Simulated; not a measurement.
# Run report: SnSi2H6Cl2O8, molecular dynamics

- system: SnSi2H6Cl2O8, SMILES O[Si](O)(O)[O][Sn]([Cl])([Cl])[O][Si](O)(O)O
- method: RKS r2SCAN, rpa/def2-SVP

The geometry comes from this level: PBE0-D4/def2-TZVP.

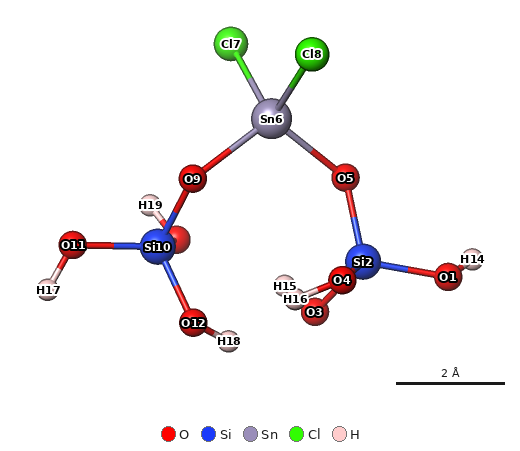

Fig. 1: The starting structure (ball-and-stick view, seen on its broad side; atoms are numbered from 1 in the order of the input). Sticks mark near contacts. Bond lengths as drawn: Cl–Sn 2.28 to 2.29 Å, H–O 0.96 to 0.97 Å, O–Si 1.62 to 1.65 Å and O–Sn 1.93 Å.

Input:
```yaml
crystal:
  periodic: [false, false, false]
  atoms:
    - {symbol: O, position_ang: [-1.984451, 2.614843, -1.579221]}
    - {symbol: Si, position_ang: [-1.020256, 1.513402, -0.891261]}
    - {symbol: O, position_ang: [-0.396490, 0.452439, -1.988313]}
    - {symbol: O, position_ang: [0.186169, 2.342866, -0.190785]}
    - {symbol: O, position_ang: [-1.858896, 0.637406, 0.214408]}
    - {symbol: Sn, position_ang: [-1.177560, -0.111573, 1.855005]}
    - {symbol: Cl, position_ang: [-2.270511, -2.099501, 2.188466]}
    - {symbol: Cl, position_ang: [-1.483824, 1.282742, 3.627072]}
    - {symbol: O, position_ang: [0.709232, -0.479731, 1.660549]}
    - {symbol: Si, position_ang: [1.476344, -1.123387, 0.379610]}
    - {symbol: O, position_ang: [2.675046, -2.034811, 0.977491]}
    - {symbol: O, position_ang: [2.059401, 0.017948, -0.629727]}
    - {symbol: O, position_ang: [0.380976, -1.970823, -0.521825]}
    - {symbol: H, position_ang: [-2.850119, 2.334677, -1.876741]}
    - {symbol: H, position_ang: [-0.591056, -0.476318, -1.818266]}
    - {symbol: H, position_ang: [1.049748, 1.917390, -0.163835]}
    - {symbol: H, position_ang: [3.446622, -2.160768, 0.423387]}
    - {symbol: H, position_ang: [1.513111, 0.163636, -1.417222]}
    - {symbol: H, position_ang: [0.094714, -2.824936, -0.192393]}
basis:
  gaussian: {orbitals: def2-SVP}
hamiltonian: {xc: {name: r2SCAN}}
correlation: {method: rpa}
md: {timestep: 0.5 fs, n_steps: 50, ensemble: nve, temperature: 700, initial_velocities: maxwell_boltzmann, seed: 295}
```

Launch command:
```bash
dft run in.yaml --threads 11 --pin off --events-out ev --progress --plain --max-ram 174080MiB --backend cuda --devices 0, --max-vram 75GiB
```

Output:
```
Error: forces are implemented only for Hartree–Fock and Kohn–Sham states of molecules, for MP2, coupled cluster and FCI on these and for active spaces without a correction or with SC-NEVPT2: ask for no forces
```

Outcome:

```json
{"quantity": "outcome", "value": "refused by the program"}
{"quantity": "hardware", "value": "11 CPU threads, shared host"}
```

The program refused the input: “forces are implemented only for Hartree–Fock and Kohn–Sham states of molecules, for MP2, coupled cluster and FCI on these and for active spaces without a correction or with SC-NEVPT2: ask for no forces”

The run behind this (19 atoms in its input) lasted 0.05 s of wall time on one NVIDIA H100 GPU, with 11 threads of AMD EPYC 7R13. The machine was shared, so the time is rough. The program was a development build.
